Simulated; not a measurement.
Run report: SmHf$_{3}$As, single-point calculation

- system: SmHf$_{3}$As (Pm-3m, 5 atoms in the cell)
- method: DFT PBE, scalar-relativistic, plane waves, PAW; 4f electrons in the core of a trivalent norm-conserving potential

The structure was made by a generator, so it may or may not be a known phase.

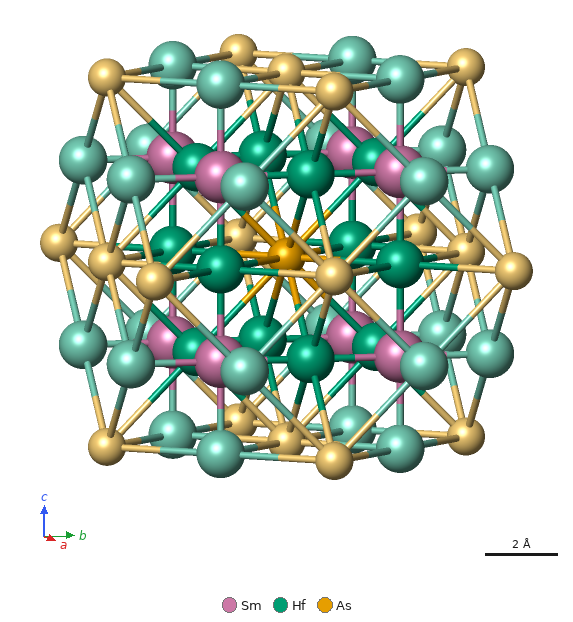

**Figure 1.** The input geometry (ball-and-stick view of the cell of the calculation, seen slightly off an axis; neighbours outside the cell are drawn fainter).

Input file
```yaml
crystal:
  lattice:
    - [5.1679072624, 0.0, 0.0]
    - [0.0, 5.1679072624, 0.0]
    - [0.0, 0.0, 5.1679072624]
  atoms:
    - { symbol: Sm, position: [0.0, 0.0, 0.0] }
    - { symbol: Hf, position: [0.5, 0.0, 0.0] }
    - { symbol: Hf, position: [0.0, 0.5, 0.0] }
    - { symbol: Hf, position: [0.0, 0.0, 0.5] }
    - { symbol: As, position: [0.5, 0.5, 0.5] }
basis:
  ecutwfc: 690
kpoints:
  mp_grid: { grid: [8, 8, 8] }
  band_path:
    path:
      - [[0.0, 0.0, 0.0], [0.0, 0.5, 0.0], [0.5, 0.5, 0.0], [0.0, 0.0, 0.0], [0.5, 0.5, 0.5], [0.0, 0.5, 0.0]]
      - [[0.5, 0.5, 0.5], [0.5, 0.5, 0.0]]
    npoints: 14
hamiltonian:
  xc: pbe
  pseudopotentials:
    kind: paw
    paw: { Sm: "pseudopotentials/pbe/nc/lanthanide_3plus/Sm.nc.paw" }
scf:
  occupations: { method: gaussian, width: 0.1 }
  n_extra_bands: 12
output:
  forces: true
  stress: true
  eigenvalues: true
  populations: true
  dos: { projected: true, de: 0.02, nscf_kmesh: { grid: [10, 10, 10] } }
  bader: true
```

Launch command:
```bash
dft run input.yaml --threads 1 --pin off --max-ram 2560MiB --backend cpu --events-out ev --progress --plain --runs-dir out
```

What the program printed
```
Error: output.bader: true with hamiltonian.pseudopotentials: <unaugmented record beside PAW files> — this reads the all-electron partial waves of every species, and a norm-conserving record has none; drop the request, or put every species on PAW files
```

Outcome

| quantity | value |
| --- | --- |
| outcome | refused by the program |
| space group (tolerance 0.01 Å) | Pm-3m (221) |
| hardware | 1 thread of Arm Neoverse V2, 24 GiB of memory available, shared host |

The program refused the input: “output.bader: true with hamiltonian.pseudopotentials: <unaugmented record beside PAW files> — this reads the all-electron partial waves of every species, and a norm-conserving record has none; drop the request, or put every species on PAW files”

Run time: the PBE single point behind this (5 atoms in its input) lasted 0.06 s of wall time on one thread of Arm Neoverse V2. The machine was shared, and the program was a development build.
